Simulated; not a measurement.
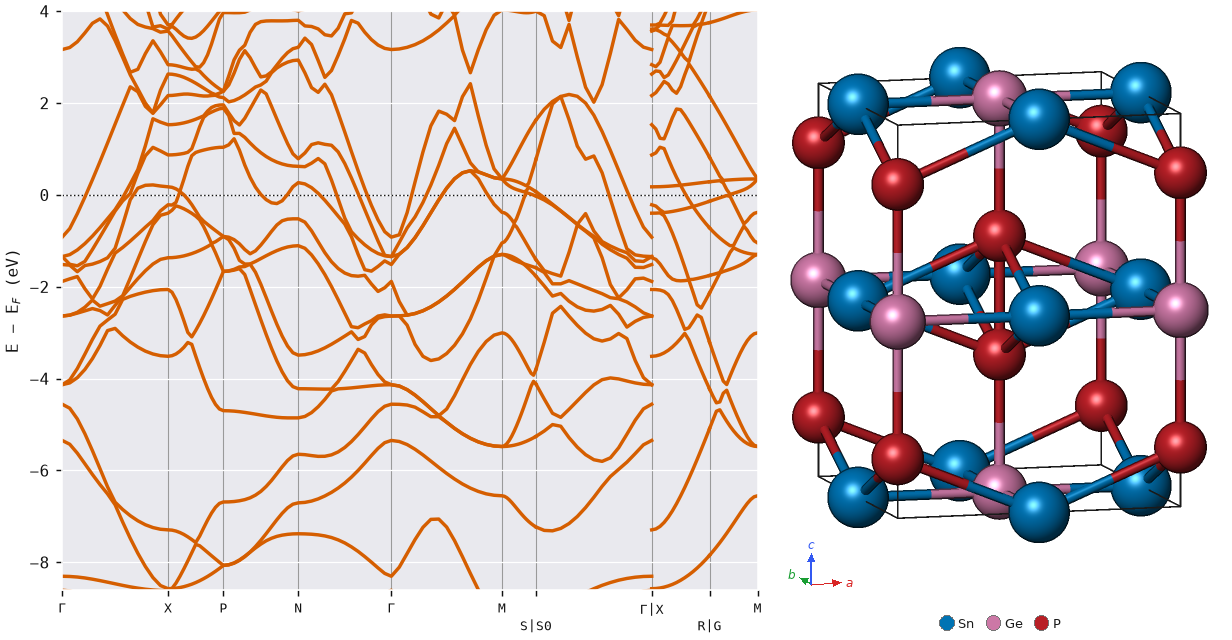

Band structure of Sn2GeP2, space group I4/mmm, 5 atoms in the cell, beside the structure. Level of theory: DFT PBE, scalar-relativistic, plane waves, PAW, no spin polarisation, 10×10×10 k mesh. Energies are counted from the Fermi level.

A metal: bands cross the Fermi level along this path. At Γ the nearest levels lie 0.92 eV below and 3.16 eV above the Fermi level.

The structure is an invented one, so it need not be a known or stable phase.

Timing: the PBE single point behind this (5 atoms in its input) took 1.7 min of wall time on one thread of Arm Neoverse V2, with a peak memory of 0.71 GiB. The host was shared, so the time is rough. The program was a development build.
